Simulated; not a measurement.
# Molecular dynamics, with input and output: C₂H₂S (part 1 of 5)

- system: C₂H₂S
- method: RKS B3LYP/STO-3G

It belongs to a series of runs on one base structure; here: dynamics from the highest image of the converged band. Figures and captions count atoms from 1; the log counts them from 0 in places.

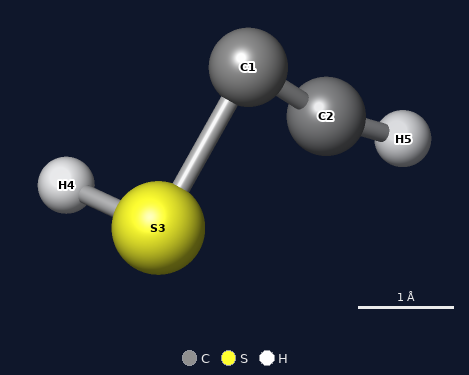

The input geometry (ball-and-stick view, seen at a tilt; atoms are numbered from 1 in the order of the input).

## Results in brief

```csv
quantity,value
outcome,finished
mean temperature over the second half,917 K
trajectory,"200 steps, 100 fs"
ensemble,nve
temperature in the input,100.0 K
time step,0.5 fs
potential energy (last step),−12791.0942 eV
mean-field energy (last step),−12791.0942 eV
largest force (length of the vector) (last step),5.287 eV/Å
hardware,"1 thread of Arm Neoverse V2, 24 GiB of memory available, shared host"
wall time,1.7 min
peak memory,0.073 GiB
```

## Remarks

So short a trajectory is not equilibrated.

## The input
```yaml
crystal:
  periodic: [false, false, false]
  atoms:
    - { symbol: C, position_ang: [-0.846961, 0.489272, 0.357895] }
    - { symbol: C, position_ang: [0.300317, 0.919461, 0.003812] }
    - { symbol: S, position_ang: [-0.047105, -1.264716, 0.558011] }
    - { symbol: H, position_ang: [-0.529046, -1.709477, -0.644191] }
    - { symbol: H, position_ang: [1.172695, 1.49186, -0.317025] }
basis:
  gaussian: { orbitals: STO-3G }
hamiltonian:
  xc: b3lyp
md:
  timestep: 0.5
  n_steps: 200
  ensemble: nve
  temperature: 100.0
  initial_velocities: maxwell_boltzmann
  seed: 12416
```

Command:
```bash
dft run input.yaml --threads 1 --pin off --max-ram 2048MiB --backend cpu --events-out ev --progress --plain --runs-dir out
```

## Output
```
Engine: dft, aarch64-unknown-linux-gnu
Functional definition: B3LYP
  parameter a0 = 0.2
  parameter ax = 0.72
  parameter ac = 0.81
  exchange = (1 - a0 - ax)*slater_x + ax*b88_x + a0*exact_x
  correlation = (1 - ac)*vwn_rpa_c + ac*lyp_c
288 factors; integrals over basis functions are off by at most 8.6e-6 eV
mean field evaluation 1: about -12789.2906 eV, gradient 1.9e1 eV
mean field evaluation 2: about -12778.3751 eV, gradient 6.4e1 eV
mean field evaluation 4: about -12790.7701 eV, gradient 2.3e0 eV
mean field evaluation 8: about -12790.7497 eV, gradient 2.5e-2 eV
mean field -12790.74972594 eV, -470.0513825468 hartree, gradient 2.5e-5 eV, S^2 0.000000; 0 other end points of the search recorded, 0 dependent functions left out
the calculation of the forces begins
reference -12790.74986116 eV, -470.0513875159 hartree; 15, 15 occupied and 6, 6 virtual orbitals, 288 factors
md step     0: t =     0.00 fs  T =   100.0 K  F+E_penalty+E_count = -12790.74972594 eV  E_kin = 0.038778 eV  conserved = -12790.71094794 eV  (22 SCF iters)
these checks for a lower state are left out or cut short: starts, cluster_reference, orbital_swaps, neighbouring_geometries, increment
288 factors; integrals over basis functions are off by at most 8.5e-6 eV
mean field evaluation 16: about -12790.7489 eV, gradient 2.0e-1 eV
mean field -12790.74909978 eV, -470.0513595358 hartree, gradient 2.5e-5 eV, S^2 0.000000; 0 other end points of the search recorded, 0 dependent functions left out
the calculation of the forces begins
reference -12790.74923498 eV, -470.0513645042 hartree; 15, 15 occupied and 6, 6 virtual orbitals, 288 factors
md step     1: t =     0.50 fs  T =    98.4 K  F+E_penalty+E_count = -12790.74909978 eV  E_kin = 0.038159 eV  conserved = -12790.71094122 eV  (20 SCF iters)
[... from here on the SCF iterations and repeated set-up lines of each step are left out, up to the last step ...]
md step     2: t =     1.00 fs  T =    93.9 K  F+E_penalty+E_count = -12790.74735043 eV  E_kin = 0.036431 eV  conserved = -12790.71091935 eV  (20 SCF iters)
md step     3: t =     1.50 fs  T =    87.5 K  F+E_penalty+E_count = -12790.74482750 eV  E_kin = 0.033939 eV  conserved = -12790.71088811 eV  (20 SCF iters)
md step     4: t =     2.00 fs  T =    80.4 K  F+E_penalty+E_count = -12790.74202512 eV  E_kin = 0.031168 eV  conserved = -12790.71085671 eV  (20 SCF iters)
md step     5: t =     2.50 fs  T =    73.8 K  F+E_penalty+E_count = -12790.73943770 eV  E_kin = 0.028603 eV  conserved = -12790.71083481 eV  (20 SCF iters)
md step     6: t =     3.00 fs  T =    68.5 K  F+E_penalty+E_count = -12790.73740993 eV  E_kin = 0.026581 eV  conserved = -12790.71082891 eV  (20 SCF iters)
md step     7: t =     3.50 fs  T =    65.0 K  F+E_penalty+E_count = -12790.73603585 eV  E_kin = 0.025196 eV  conserved = -12790.71083993 eV  (20 SCF iters)
md step     8: t =     4.00 fs  T =    62.6 K  F+E_penalty+E_count = -12790.73514528 eV  E_kin = 0.024283 eV  conserved = -12790.71086266 eV  (20 SCF iters)
md step     9: t =     4.50 fs  T =    60.6 K  F+E_penalty+E_count = -12790.73438259 eV  E_kin = 0.023494 eV  conserved = -12790.71088822 eV  (20 SCF iters)
md step    10: t =     5.00 fs  T =    57.9 K  F+E_penalty+E_count = -12790.73334517 eV  E_kin = 0.022438 eV  conserved = -12790.71090725 eV  (20 SCF iters)
md step    11: t =     5.50 fs  T =    53.7 K  F+E_penalty+E_count = -12790.73172961 eV  E_kin = 0.020816 eV  conserved = -12790.71091317 eV  (20 SCF iters)
md step    12: t =     6.00 fs  T =    47.8 K  F+E_penalty+E_count = -12790.72943572 eV  E_kin = 0.018532 eV  conserved = -12790.71090401 eV  (20 SCF iters)
md step    13: t =     6.50 fs  T =    40.5 K  F+E_penalty+E_count = -12790.72659983 eV  E_kin = 0.015717 eV  conserved = -12790.71088238 eV  (20 SCF iters)
md step    14: t =     7.00 fs  T =    32.8 K  F+E_penalty+E_count = -12790.72355576 eV  E_kin = 0.012702 eV  conserved = -12790.71085419 eV  (21 SCF iters)
md step    15: t =     7.50 fs  T =    25.6 K  F+E_penalty+E_count = -12790.72074310 eV  E_kin = 0.009916 eV  conserved = -12790.71082672 eV  (21 SCF iters)
md step    16: t =     8.00 fs  T =    20.1 K  F+E_penalty+E_count = -12790.71859299 eV  E_kin = 0.007786 eV  conserved = -12790.71080661 eV  (21 SCF iters)
md step    17: t =     8.50 fs  T =    17.1 K  F+E_penalty+E_count = -12790.71742203 eV  E_kin = 0.006624 eV  conserved = -12790.71079849 eV  (21 SCF iters)
md step    18: t =     9.00 fs  T =    16.9 K  F+E_penalty+E_count = -12790.71735852 eV  E_kin = 0.006555 eV  conserved = -12790.71080400 eV  (21 SCF iters)
md step    19: t =     9.50 fs  T =    19.3 K  F+E_penalty+E_count = -12790.71831589 eV  E_kin = 0.007494 eV  conserved = -12790.71082155 eV  (21 SCF iters)
md step    20: t =    10.00 fs  T =    23.7 K  F+E_penalty+E_count = -12790.72001831 eV  E_kin = 0.009172 eV  conserved = -12790.71084657 eV  (21 SCF iters)
md step    21: t =    10.50 fs  T =    28.9 K  F+E_penalty+E_count = -12790.72207348 eV  E_kin = 0.011201 eV  conserved = -12790.71087272 eV  (23 SCF iters)
md step    22: t =    11.00 fs  T =    34.0 K  F+E_penalty+E_count = -12790.72407640 eV  E_kin = 0.013184 eV  conserved = -12790.71089238 eV  (21 SCF iters)
md step    23: t =    11.50 fs  T =    38.2 K  F+E_penalty+E_count = -12790.72572357 eV  E_kin = 0.014824 eV  conserved = -12790.71089997 eV  (21 SCF iters)
md step    24: t =    12.00 fs  T =    41.3 K  F+E_penalty+E_count = -12790.72690305 eV  E_kin = 0.016010 eV  conserved = -12790.71089267 eV  (21 SCF iters)
md step    25: t =    12.50 fs  T =    43.5 K  F+E_penalty+E_count = -12790.72773508 eV  E_kin = 0.016863 eV  conserved = -12790.71087250 eV  (21 SCF iters)
md step    26: t =    13.00 fs  T =    45.6 K  F+E_penalty+E_count = -12790.72854020 eV  E_kin = 0.017694 eV  conserved = -12790.71084582 eV  (20 SCF iters)
md step    27: t =    13.50 fs  T =    48.8 K  F+E_penalty+E_count = -12790.72973808 eV  E_kin = 0.018916 eV  conserved = -12790.71082187 eV  (22 SCF iters)
md step    28: t =    14.00 fs  T =    53.9 K  F+E_penalty+E_count = -12790.73170321 eV  E_kin = 0.020894 eV  conserved = -12790.71080959 eV  (22 SCF iters)
md step    29: t =    14.50 fs  T =    61.4 K  F+E_penalty+E_count = -12790.73462649 eV  E_kin = 0.023812 eV  conserved = -12790.71081419 eV  (22 SCF iters)
md step    30: t =    15.00 fs  T =    71.2 K  F+E_penalty+E_count = -12790.73843475 eV  E_kin = 0.027600 eV  conserved = -12790.71083506 eV  (22 SCF iters)
md step    31: t =    15.50 fs  T =    82.4 K  F+E_penalty+E_count = -12790.74280054 eV  E_kin = 0.031935 eV  conserved = -12790.71086590 eV  (22 SCF iters)
md step    32: t =    16.00 fs  T =    93.7 K  F+E_penalty+E_count = -12790.74723922 eV  E_kin = 0.036342 eV  conserved = -12790.71089725 eV  (22 SCF iters)
md step    33: t =    16.50 fs  T =   104.0 K  F+E_penalty+E_count = -12790.75125594 eV  E_kin = 0.040336 eV  conserved = -12790.71091995 eV  (22 SCF iters)
md step    34: t =    17.00 fs  T =   112.3 K  F+E_penalty+E_count = -12790.75448896 eV  E_kin = 0.043561 eV  conserved = -12790.71092811 eV  (22 SCF iters)
md step    35: t =    17.50 fs  T =   118.3 K  F+E_penalty+E_count = -12790.75680287 eV  E_kin = 0.045882 eV  conserved = -12790.71092061 eV  (22 SCF iters)
md step    36: t =    18.00 fs  T =   122.3 K  F+E_penalty+E_count = -12790.75830867 eV  E_kin = 0.047408 eV  conserved = -12790.71090068 eV  (22 SCF iters)
md step    37: t =    18.50 fs  T =   124.9 K  F+E_penalty+E_count = -12790.75931491 eV  E_kin = 0.048441 eV  conserved = -12790.71087440 eV  (22 SCF iters)
md step    38: t =    19.00 fs  T =   127.4 K  F+E_penalty+E_count = -12790.76023290 eV  E_kin = 0.049384 eV  conserved = -12790.71084877 eV  (22 SCF iters)
md step    39: t =    19.50 fs  T =   130.6 K  F+E_penalty+E_count = -12790.76146645 eV  E_kin = 0.050637 eV  conserved = -12790.71082990 eV  (22 SCF iters)
md step    40: t =    20.00 fs  T =   135.4 K  F+E_penalty+E_count = -12790.76331433 eV  E_kin = 0.052493 eV  conserved = -12790.71082181 eV  (22 SCF iters)
md step    41: t =    20.50 fs  T =   142.0 K  F+E_penalty+E_count = -12790.76590584 eV  E_kin = 0.055080 eV  conserved = -12790.71082572 eV  (21 SCF iters)
md step    42: t =    21.00 fs  T =   150.4 K  F+E_penalty+E_count = -12790.76918112 eV  E_kin = 0.058341 eV  conserved = -12790.71083986 eV  (21 SCF iters)
md step    43: t =    21.50 fs  T =   160.0 K  F+E_penalty+E_count = -12790.77291942 eV  E_kin = 0.062060 eV  conserved = -12790.71085979 eV  (23 SCF iters)
md step    44: t =    22.00 fs  T =   170.0 K  F+E_penalty+E_count = -12790.77681031 eV  E_kin = 0.065931 eV  conserved = -12790.71087916 eV  (29 SCF iters)
md step    45: t =    22.50 fs  T =   179.6 K  F+E_penalty+E_count = -12790.78055445 eV  E_kin = 0.069663 eV  conserved = -12790.71089113 eV  (28 SCF iters)
md step    46: t =    23.00 fs  T =   188.5 K  F+E_penalty+E_count = -12790.78397141 eV  E_kin = 0.073081 eV  conserved = -12790.71089017 eV  (28 SCF iters)
md step    47: t =    23.50 fs  T =   196.5 K  F+E_penalty+E_count = -12790.78708570 eV  E_kin = 0.076212 eV  conserved = -12790.71087395 eV  (28 SCF iters)
md step    48: t =    24.00 fs  T =   204.5 K  F+E_penalty+E_count = -12790.79016085 eV  E_kin = 0.079316 eV  conserved = -12790.71084475 eV  (28 SCF iters)
md step    49: t =    24.50 fs  T =   213.7 K  F+E_penalty+E_count = -12790.79366217 eV  E_kin = 0.082853 eV  conserved = -12790.71080936 eV  (28 SCF iters)
md step    50: t =    25.00 fs  T =   225.3 K  F+E_penalty+E_count = -12790.79814946 eV  E_kin = 0.087372 eV  conserved = -12790.71077728 eV  (28 SCF iters)
md step    51: t =    25.50 fs  T =   240.8 K  F+E_penalty+E_count = -12790.80412893 eV  E_kin = 0.093371 eV  conserved = -12790.71075749 eV  (28 SCF iters)
md step    52: t =    26.00 fs  T =   260.9 K  F+E_penalty+E_count = -12790.81191443 eV  E_kin = 0.101159 eV  conserved = -12790.71075503 eV  (29 SCF iters)
md step    53: t =    26.50 fs  T =   285.7 K  F+E_penalty+E_count = -12790.82154980 eV  E_kin = 0.110781 eV  conserved = -12790.71076898 eV  (29 SCF iters)
md step    54: t =    27.00 fs  T =   314.7 K  F+E_penalty+E_count = -12790.83282303 eV  E_kin = 0.122030 eV  conserved = -12790.71079291 eV  (29 SCF iters)
md step    55: t =    27.50 fs  T =   347.0 K  F+E_penalty+E_count = -12790.84536589 eV  E_kin = 0.134548 eV  conserved = -12790.71081743 eV  (29 SCF iters)
md step    56: t =    28.00 fs  T =   381.6 K  F+E_penalty+E_count = -12790.85879981 eV  E_kin = 0.147966 eV  conserved = -12790.71083372 eV  (29 SCF iters)
md step    57: t =    28.50 fs  T =   417.9 K  F+E_penalty+E_count = -12790.87287408 eV  E_kin = 0.162038 eV  conserved = -12790.71083638 eV  (29 SCF iters)
md step    58: t =    29.00 fs  T =   455.7 K  F+E_penalty+E_count = -12790.88755187 eV  E_kin = 0.176727 eV  conserved = -12790.71082494 eV  (28 SCF iters)
md step    59: t =    29.50 fs  T =   495.7 K  F+E_penalty+E_count = -12790.90302216 eV  E_kin = 0.192219 eV  conserved = -12790.71080286 eV  (28 SCF iters)
md step    60: t =    30.00 fs  T =   538.6 K  F+E_penalty+E_count = -12790.91964474 eV  E_kin = 0.208868 eV  conserved = -12790.71077667 eV  (23 SCF iters)
md step    61: t =    30.50 fs  T =   585.6 K  F+E_penalty+E_count = -12790.93784953 eV  E_kin = 0.227096 eV  conserved = -12790.71075364 eV  (28 SCF iters)
md step    62: t =    31.00 fs  T =   637.7 K  F+E_penalty+E_count = -12790.95802187 eV  E_kin = 0.247282 eV  conserved = -12790.71074014 eV  (28 SCF iters)
md step    63: t =    31.50 fs  T =   695.4 K  F+E_penalty+E_count = -12790.98040132 eV  E_kin = 0.269661 eV  conserved = -12790.71073986 eV  (28 SCF iters)
md step    64: t =    32.00 fs  T =   758.8 K  F+E_penalty+E_count = -12791.00501722 eV  E_kin = 0.294262 eV  conserved = -12790.71075484 eV  (28 SCF iters)
md step    65: t =    32.50 fs  T =   827.5 K  F+E_penalty+E_count = -12791.03166811 eV  E_kin = 0.320884 eV  conserved = -12790.71078370 eV  (27 SCF iters)
md step    66: t =    33.00 fs  T =   900.3 K  F+E_penalty+E_count = -12791.05995030 eV  E_kin = 0.349130 eV  conserved = -12790.71081996 eV  (27 SCF iters)
md step    67: t =    33.50 fs  T =   976.0 K  F+E_penalty+E_count = -12791.08933697 eV  E_kin = 0.378479 eV  conserved = -12790.71085812 eV  (27 SCF iters)
md step    68: t =    34.00 fs  T =  1053.1 K  F+E_penalty+E_count = -12791.11927636 eV  E_kin = 0.408385 eV  conserved = -12790.71089166 eV  (27 SCF iters)
md step    69: t =    34.50 fs  T =  1130.5 K  F+E_penalty+E_count = -12791.14929747 eV  E_kin = 0.438382 eV  conserved = -12790.71091550 eV  (27 SCF iters)
md step    70: t =    35.00 fs  T =  1207.3 K  F+E_penalty+E_count = -12791.17908956 eV  E_kin = 0.468162 eV  conserved = -12790.71092794 eV  (27 SCF iters)
md step    71: t =    35.50 fs  T =  1283.2 K  F+E_penalty+E_count = -12791.20852795 eV  E_kin = 0.497596 eV  conserved = -12790.71093172 eV  (27 SCF iters)
md step    72: t =    36.00 fs  T =  1358.2 K  F+E_penalty+E_count = -12791.23762975 eV  E_kin = 0.526697 eV  conserved = -12790.71093301 eV  (27 SCF iters)
md step    73: t =    36.50 fs  T =  1432.5 K  F+E_penalty+E_count = -12791.26644973 eV  E_kin = 0.555507 eV  conserved = -12790.71094226 eV  (27 SCF iters)
md step    74: t =    37.00 fs  T =  1505.9 K  F+E_penalty+E_count = -12791.29493623 eV  E_kin = 0.583969 eV  conserved = -12790.71096685 eV  (27 SCF iters)
md step    75: t =    37.50 fs  T =  1577.7 K  F+E_penalty+E_count = -12791.32280910 eV  E_kin = 0.611798 eV  conserved = -12790.71101078 eV  (27 SCF iters)
md step    76: t =    38.00 fs  T =  1646.4 K  F+E_penalty+E_count = -12791.34948972 eV  E_kin = 0.638424 eV  conserved = -12790.71106560 eV  (27 SCF iters)
md step    77: t =    38.50 fs  T =  1709.8 K  F+E_penalty+E_count = -12791.37415400 eV  E_kin = 0.663016 eV  conserved = -12790.71113841 eV  (22 SCF iters)
md step    78: t =    39.00 fs  T =  1765.4 K  F+E_penalty+E_count = -12791.39579530 eV  E_kin = 0.684582 eV  conserved = -12790.71121307 eV  (27 SCF iters)
md step    79: t =    39.50 fs  T =  1810.6 K  F+E_penalty+E_count = -12791.41340110 eV  E_kin = 0.702117 eV  conserved = -12790.71128457 eV  (26 SCF iters)
md step    80: t =    40.00 fs  T =  1843.1 K  F+E_penalty+E_count = -12791.42606866 eV  E_kin = 0.714730 eV  conserved = -12790.71133841 eV  (26 SCF iters)
md step    81: t =    40.50 fs  T =  1861.2 K  F+E_penalty+E_count = -12791.43312371 eV  E_kin = 0.721747 eV  conserved = -12790.71137708 eV  (26 SCF iters)
md step    82: t =    41.00 fs  T =  1863.8 K  F+E_penalty+E_count = -12791.43413468 eV  E_kin = 0.722732 eV  conserved = -12790.71140244 eV  (26 SCF iters)
md step    83: t =    41.50 fs  T =  1850.2 K  F+E_penalty+E_count = -12791.42889169 eV  E_kin = 0.717474 eV  conserved = -12790.71141773 eV  (26 SCF iters)
md step    84: t =    42.00 fs  T =  1820.4 K  F+E_penalty+E_count = -12791.41735067 eV  E_kin = 0.705924 eV  conserved = -12790.71142711 eV  (26 SCF iters)
md step    85: t =    42.50 fs  T =  1774.6 K  F+E_penalty+E_count = -12791.39956952 eV  E_kin = 0.688136 eV  conserved = -12790.71143332 eV  (26 SCF iters)
md step    86: t =    43.00 fs  T =  1712.9 K  F+E_penalty+E_count = -12791.37566276 eV  E_kin = 0.664226 eV  conserved = -12790.71143666 eV  (26 SCF iters)
md step    87: t =    43.50 fs  T =  1635.9 K  F+E_penalty+E_count = -12791.34579393 eV  E_kin = 0.634354 eV  conserved = -12790.71143944 eV  (26 SCF iters)
md step    88: t =    44.00 fs  T =  1544.1 K  F+E_penalty+E_count = -12791.31018481 eV  E_kin = 0.598755 eV  conserved = -12790.71142992 eV  (26 SCF iters)
md step    89: t =    44.50 fs  T =  1438.4 K  F+E_penalty+E_count = -12791.26919892 eV  E_kin = 0.557793 eV  conserved = -12790.71140622 eV  (26 SCF iters)
md step    90: t =    45.00 fs  T =  1320.5 K  F+E_penalty+E_count = -12791.22341033 eV  E_kin = 0.512048 eV  conserved = -12790.71136240 eV  (26 SCF iters)
md step    91: t =    45.50 fs  T =  1192.4 K  F+E_penalty+E_count = -12791.17369687 eV  E_kin = 0.462403 eV  conserved = -12790.71129347 eV  (26 SCF iters)
md step    92: t =    46.00 fs  T =  1057.6 K  F+E_penalty+E_count = -12791.12131483 eV  E_kin = 0.410118 eV  conserved = -12790.71119690 eV  (26 SCF iters)
md step    93: t =    46.50 fs  T =   920.3 K  F+E_penalty+E_count = -12791.06793458 eV  E_kin = 0.356860 eV  conserved = -12790.71107414 eV  (26 SCF iters)
md step    94: t =    47.00 fs  T =   785.7 K  F+E_penalty+E_count = -12791.01561492 eV  E_kin = 0.304683 eV  conserved = -12790.71093198 eV  (22 SCF iters)
md step    95: t =    47.50 fs  T =   660.0 K  F+E_penalty+E_count = -12790.96669822 eV  E_kin = 0.255917 eV  conserved = -12790.71078106 eV  (26 SCF iters)
md step    96: t =    48.00 fs  T =   549.3 K  F+E_penalty+E_count = -12790.92363266 eV  E_kin = 0.212996 eV  conserved = -12790.71063705 eV  (26 SCF iters)
md step    97: t =    48.50 fs  T =   459.6 K  F+E_penalty+E_count = -12790.88873353 eV  E_kin = 0.178217 eV  conserved = -12790.71051629 eV  (26 SCF iters)
md step    98: t =    49.00 fs  T =   395.8 K  F+E_penalty+E_count = -12790.86393053 eV  E_kin = 0.153497 eV  conserved = -12790.71043310 eV  (26 SCF iters)
md step    99: t =    49.50 fs  T =   361.4 K  F+E_penalty+E_count = -12790.85054866 eV  E_kin = 0.140152 eV  conserved = -12790.71039662 eV  (26 SCF iters)
md step   100: t =    50.00 fs  T =   357.8 K  F+E_penalty+E_count = -12790.84916867 eV  E_kin = 0.138759 eV  conserved = -12790.71040926 eV  (26 SCF iters)
md step   101: t =    50.50 fs  T =   384.6 K  F+E_penalty+E_count = -12790.85959154 eV  E_kin = 0.149125 eV  conserved = -12790.71046681 eV  (26 SCF iters)
md step   102: t =    51.00 fs  T =   439.3 K  F+E_penalty+E_count = -12790.88090486 eV  E_kin = 0.170345 eV  conserved = -12790.71056007 eV  (26 SCF iters)
md step   103: t =    51.50 fs  T =   518.2 K  F+E_penalty+E_count = -12790.91162563 eV  E_kin = 0.200948 eV  conserved = -12790.71067734 eV  (26 SCF iters)
md step   104: t =    52.00 fs  T =   616.5 K  F+E_penalty+E_count = -12790.94988218 eV  E_kin = 0.239076 eV  conserved = -12790.71080664 eV  (26 SCF iters)
md step   105: t =    52.50 fs  T =   728.9 K  F+E_penalty+E_count = -12790.99359373 eV  E_kin = 0.282662 eV  conserved = -12790.71093166 eV  (26 SCF iters)
md step   106: t =    53.00 fs  T =   850.0 K  F+E_penalty+E_count = -12791.04065516 eV  E_kin = 0.329599 eV  conserved = -12790.71105604 eV  (26 SCF iters)
md step   107: t =    53.50 fs  T =   974.4 K  F+E_penalty+E_count = -12791.08902487 eV  E_kin = 0.377857 eV  conserved = -12790.71116822 eV  (26 SCF iters)
md step   108: t =    54.00 fs  T =  1097.4 K  F+E_penalty+E_count = -12791.13683105 eV  E_kin = 0.425565 eV  conserved = -12790.71126617 eV  (26 SCF iters)
md step   109: t =    54.50 fs  T =  1214.8 K  F+E_penalty+E_count = -12791.18240708 eV  E_kin = 0.471059 eV  conserved = -12790.71134847 eV  (26 SCF iters)
md step   110: t =    55.00 fs  T =  1322.6 K  F+E_penalty+E_count = -12791.22430954 eV  E_kin = 0.512894 eV  conserved = -12790.71141518 eV  (26 SCF iters)
md step   111: t =    55.50 fs  T =  1418.0 K  F+E_penalty+E_count = -12791.26131952 eV  E_kin = 0.549853 eV  conserved = -12790.71146655 eV  (23 SCF iters)
```
